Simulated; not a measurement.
## Geometry relaxation of CH$_{7}$NSSi (part 1 of 2)

- system: CH$_{7}$NSSi
- method: RKS r2SCAN-D4/6-31G*

The input holds or restrains some coordinates. It belongs to a series of runs on one base structure; here: pulled along the bonds that form and break, towards end B.

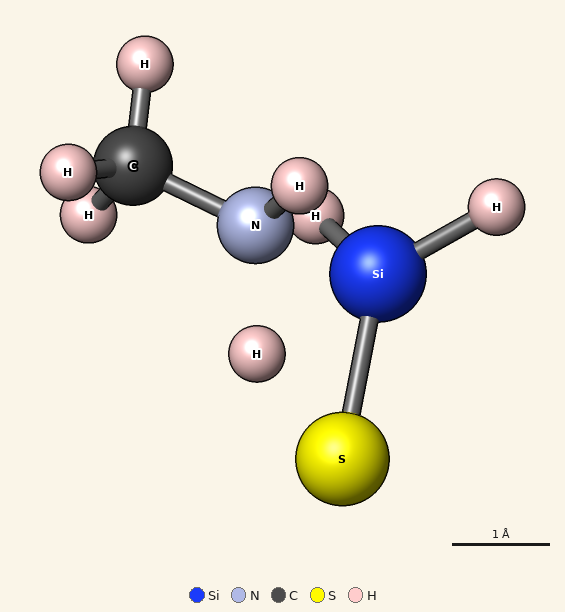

Figure 1. The input geometry (ball-and-stick view, seen at a tilt).

## The input
```yaml
crystal:
  periodic: [false, false, false]
  atoms:
    - { symbol: Si, position_ang: [-0.3711, 1.6388, 0.1336] }
    - { symbol: "N", position_ang: [0.5609, -0.2298, -0.2462] }
    - { symbol: C, position_ang: [0.0112, -1.4289, 0.3383] }
    - { symbol: S, position_ang: [-0.8087, 1.597, -1.8613] }
    - { symbol: H, position_ang: [0.1107, 0.1067, -1.4612] }
    - { symbol: H, position_ang: [-1.3606, 1.3286, 1.1532] }
    - { symbol: H, position_ang: [0.7154, 2.4337, 0.6828] }
    - { symbol: H, position_ang: [1.5729, -0.2268, -0.2167] }
    - { symbol: H, position_ang: [-1.0721, -1.3949, 0.239] }
    - { symbol: H, position_ang: [0.2618, -1.4965, 1.4006] }
    - { symbol: H, position_ang: [0.3794, -2.3278, -0.1622] }
basis:
  gaussian: { orbitals: "6-31G*" }
hamiltonian:
  xc: r2scan
  dispersion: d4
relax:
  f_tol: 0.15
  max_steps: 25
  restrain:
    - { distance: [4, 1], at: 1.02, k: 30.0 }
    - { distance: [0, 1], at: 3.12, k: 30.0 }
    - { distance: [4, 3], at: 2.66, k: 30.0 }
```

Launch command:
```bash
dft run input.yaml --threads 2 --pin off --max-ram 3072MiB --backend cpu --events-out ev --progress --plain --runs-dir out
```

## Output
```
The last accepted step is kept in [file] (removed where the run ends without a failure and the disk answers)
Engine: dft, x86_64-unknown-linux-gnu
Functional definition: r2SCAN
  parameter k0 = 0.174
  parameter k1 = 0.065
  parameter a1 = 4.9479
  exchange = r2scan_x(k0 = k0, k1 = k1, a1 = a1)
  correlation = r2scan_c
1079 factors; their error is unknown
mean field evaluation 1: about -21344.2273 eV, gradient 4.9e1 eV
mean field evaluation 2: about -21332.7603 eV, gradient 8.2e1 eV
mean field evaluation 4: about -21349.7638 eV, gradient 4.2e0 eV
mean field evaluation 8: about -21349.8158 eV, gradient 1.4e-1 eV
mean field evaluation 16: about -21349.7357 eV, gradient 2.6e-4 eV
mean field -21349.73573314 eV, -784.5883168222 hartree, gradient 1.8e-5 eV, S^2 0.000000; 0 other end points of the search recorded, 0 dependent functions left out
the calculation of the forces begins
reference -21349.73574250 eV, -784.5883171661 hartree; 25, 25 occupied and 57, 57 virtual orbitals, 1079 factors
relax step   1: F+E_penalty+E_count = -21349.79500437 eV  Δ(F+E_penalty+E_count) = +0.000e0 eV  max|allowed force component| = 2.167e0 eV/Å  E_restraint = 27.64400704 eV  max|allowed force component, restraints' pulls added| = 2.419e1 eV/Å  Δτ_max = 0.0000 Å  (30 SCF iters, accepted)
  distance H 4 - N 1 = 1.3387 Å
  distance Si 0 - N 1 = 2.1224 Å
  distance H 4 - S 3 = 1.7962 Å
these checks for a lower state are left out or cut short: starts, cluster_reference, orbital_swaps, neighbouring_geometries, increment
1079 factors; their error is unknown
mean field -21349.57091819 eV, -784.5822599845 hartree, gradient 2.3e-5 eV, S^2 0.000000; 0 other end points of the search recorded, 0 dependent functions left out
the calculation of the forces begins
reference -21349.57092762 eV, -784.5822603312 hartree; 25, 25 occupied and 57, 57 virtual orbitals, 1079 factors
relax step   2: F+E_penalty+E_count = -21349.63222494 eV  Δ(F+E_penalty+E_count) = +1.628e-1 eV  max|allowed force component| = 4.006e0 eV/Å  E_restraint = 11.33610195 eV  max|allowed force component, restraints' pulls added| = 1.624e1 eV/Å  Δτ_max = 0.1908 Å  (37 SCF iters, accepted)
  distance H 4 - N 1 = 1.1775 Å
  distance Si 0 - N 1 = 2.4311 Å
  distance H 4 - S 3 = 2.1537 Å
these checks for a lower state are left out or cut short: starts, cluster_reference, orbital_swaps, neighbouring_geometries, increment
1079 factors; their error is unknown
mean field evaluation 32: about -21349.3987 eV, gradient 1.0e-4 eV
mean field -21349.39865634 eV, -784.5759294782 hartree, gradient 2.1e-5 eV, S^2 0.000000; 0 other end points of the search recorded, 0 dependent functions left out
the calculation of the forces begins
reference -21349.39866571 eV, -784.5759298228 hartree; 25, 25 occupied and 57, 57 virtual orbitals, 1079 factors
relax step   3: F+E_penalty+E_count = -21349.45914733 eV  Δ(F+E_penalty+E_count) = +1.731e-1 eV  max|allowed force component| = 3.172e0 eV/Å  E_restraint = 2.54755261 eV  max|allowed force component, restraints' pulls added| = 7.856e0 eV/Å  Δτ_max = 0.1986 Å  (37 SCF iters, accepted)
  distance H 4 - N 1 = 1.0047 Å
  distance Si 0 - N 1 = 2.7540 Å
  distance H 4 - S 3 = 2.4711 Å
these checks for a lower state are left out or cut short: starts, cluster_reference, orbital_swaps, neighbouring_geometries, increment
1079 factors; their error is unknown
mean field -21349.42385572 eV, -784.5768555386 hartree, gradient 1.1e-5 eV, S^2 0.000000; 0 other end points of the search recorded, 0 dependent functions left out
the calculation of the forces begins
reference -21349.42386522 eV, -784.5768558876 hartree; 25, 25 occupied and 57, 57 virtual orbitals, 1079 factors
relax step   4: F+E_penalty+E_count = -21349.48260323 eV  Δ(F+E_penalty+E_count) = -2.346e-2 eV  max|allowed force component| = 1.773e0 eV/Å  E_restraint = 0.08493747 eV  max|allowed force component, restraints' pulls added| = 4.245e-1 eV/Å  Δτ_max = 0.1927 Å  (32 SCF iters, accepted)
  distance H 4 - N 1 = 1.0156 Å
  distance Si 0 - N 1 = 3.0464 Å
  distance H 4 - S 3 = 2.6752 Å
these checks for a lower state are left out or cut short: starts, cluster_reference, orbital_swaps, neighbouring_geometries, increment
1079 factors; their error is unknown
mean field -21349.57794490 eV, -784.5825182115 hartree, gradient 1.1e-5 eV, S^2 0.000000; 0 other end points of the search recorded, 0 dependent functions left out
the calculation of the forces begins
reference -21349.57795459 eV, -784.5825185674 hartree; 25, 25 occupied and 57, 57 virtual orbitals, 1079 factors
relax step   5: F+E_penalty+E_count = -21349.63559590 eV  Δ(F+E_penalty+E_count) = -1.530e-1 eV  max|allowed force component| = 1.544e0 eV/Å  E_restraint = 0.03442308 eV  max|allowed force component, restraints' pulls added| = 5.237e-1 eV/Å  Δτ_max = 0.1949 Å  (30 SCF iters, accepted)
  distance H 4 - N 1 = 1.0282 Å
  distance Si 0 - N 1 = 3.0752 Å
  distance H 4 - S 3 = 2.6749 Å
these checks for a lower state are left out or cut short: starts, cluster_reference, orbital_swaps, neighbouring_geometries, increment
1079 factors; their error is unknown
mean field -21349.65523000 eV, -784.5853583863 hartree, gradient 1.2e-5 eV, S^2 0.000000; 0 other end points of the search recorded, 0 dependent functions left out
the calculation of the forces begins
reference -21349.65523985 eV, -784.5853587484 hartree; 25, 25 occupied and 57, 57 virtual orbitals, 1079 factors
relax step   6: F+E_penalty+E_count = -21349.71207443 eV  Δ(F+E_penalty+E_count) = -7.648e-2 eV  max|allowed force component| = 1.324e0 eV/Å  E_restraint = 0.01812531 eV  max|allowed force component, restraints' pulls added| = 7.125e-1 eV/Å  Δτ_max = 0.1596 Å  (30 SCF iters, accepted)
  distance H 4 - N 1 = 1.0254 Å
  distance Si 0 - N 1 = 3.0875 Å
  distance H 4 - S 3 = 2.6710 Å
these checks for a lower state are left out or cut short: starts, cluster_reference, orbital_swaps, neighbouring_geometries, increment
1079 factors; their error is unknown
mean field -21349.70948665 eV, -784.5873522816 hartree, gradient 1.9e-5 eV, S^2 0.000000; 0 other end points of the search recorded, 0 dependent functions left out
the calculation of the forces begins
reference -21349.70949659 eV, -784.5873526469 hartree; 25, 25 occupied and 57, 57 virtual orbitals, 1079 factors
relax step   7: F+E_penalty+E_count = -21349.76541244 eV  Δ(F+E_penalty+E_count) = -5.334e-2 eV  max|allowed force component| = 1.612e0 eV/Å  E_restraint = 0.00724790 eV  max|allowed force component, restraints' pulls added| = 1.646e0 eV/Å  Δτ_max = 0.1923 Å  (30 SCF iters, accepted)
  distance H 4 - N 1 = 1.0250 Å
  distance Si 0 - N 1 = 3.1016 Å
  distance H 4 - S 3 = 2.6710 Å
these checks for a lower state are left out or cut short: starts, cluster_reference, orbital_swaps, neighbouring_geometries, increment
1079 factors; their error is unknown
mean field evaluation 64: about -21349.7475 eV, gradient 4.8e0 eV
mean field -21349.76945280 eV, -784.5895559969 hartree, gradient 2.5e-5 eV, S^2 0.000000; 0 other end points of the search recorded, 0 dependent functions left out
the calculation of the forces begins
reference -21349.76946271 eV, -784.5895563611 hartree; 25, 25 occupied and 57, 57 virtual orbitals, 1079 factors
relax step   8: F+E_penalty+E_count = -21349.82542677 eV  Δ(F+E_penalty+E_count) = -6.001e-2 eV  max|allowed force component| = 5.824e-1 eV/Å  E_restraint = 0.00946407 eV  max|allowed force component, restraints' pulls added| = 2.659e-1 eV/Å  Δτ_max = 0.1295 Å  (30 SCF iters, accepted)
  distance H 4 - N 1 = 1.0210 Å
  distance Si 0 - N 1 = 3.0966 Å
  distance H 4 - S 3 = 2.6690 Å
these checks for a lower state are left out or cut short: starts, cluster_reference, orbital_swaps, neighbouring_geometries, increment
1079 factors; their error is unknown
mean field -21349.77286327 eV, -784.5896813295 hartree, gradient 2.2e-5 eV, S^2 0.000000; 0 other end points of the search recorded, 0 dependent functions left out
the calculation of the forces begins
reference -21349.77287318 eV, -784.5896816937 hartree; 25, 25 occupied and 57, 57 virtual orbitals, 1079 factors
relax step   9: F+E_penalty+E_count = -21349.82879543 eV  Δ(F+E_penalty+E_count) = -3.369e-3 eV  max|allowed force component| = 6.077e-1 eV/Å  E_restraint = 0.00840916 eV  max|allowed force component, restraints' pulls added| = 4.745e-2 eV/Å  Δτ_max = 0.0648 Å  (31 SCF iters, accepted)
  distance H 4 - N 1 = 1.0217 Å
  distance Si 0 - N 1 = 3.0979 Å
  distance H 4 - S 3 = 2.6682 Å
1079 factors; their error is unknown
mean field evaluation 96: about -21349.7729 eV, gradient 4.1e-5 eV
```

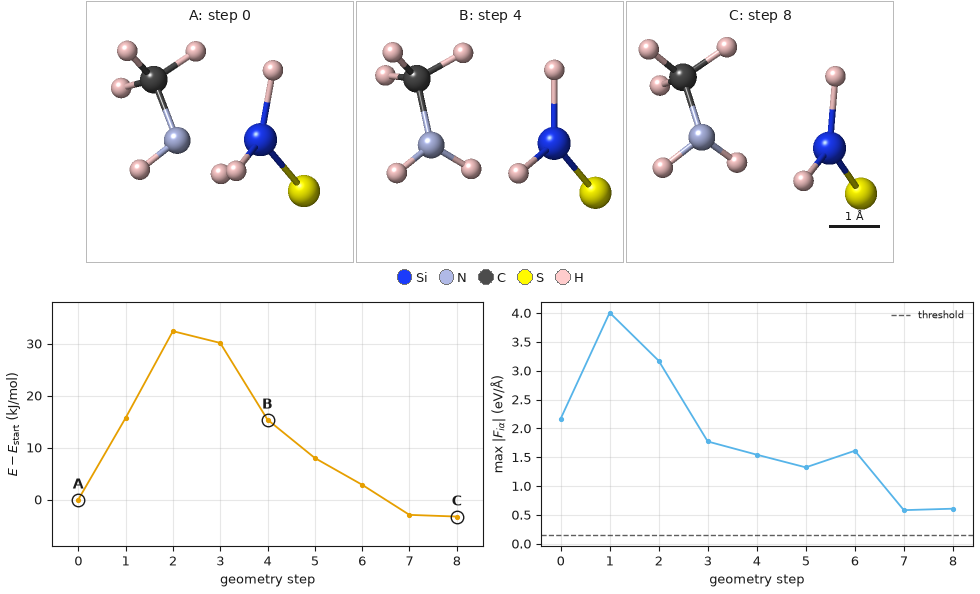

Figure 2. Frames of the restrained relaxation (ball-and-stick view, seen at a tilt) above the curves, on which the letters mark them (the first geometry is step 0 here and step 1 in the log).

Timing: the r2SCAN-D4/6-31G* relaxation behind this (11 atoms in its input) took 9.9 s (wall time) on 2 threads of AMD EPYC 9R45 (Zen 5), with a peak memory of 0.19 GiB. The host was shared, so the time is rough. The program was a development build.
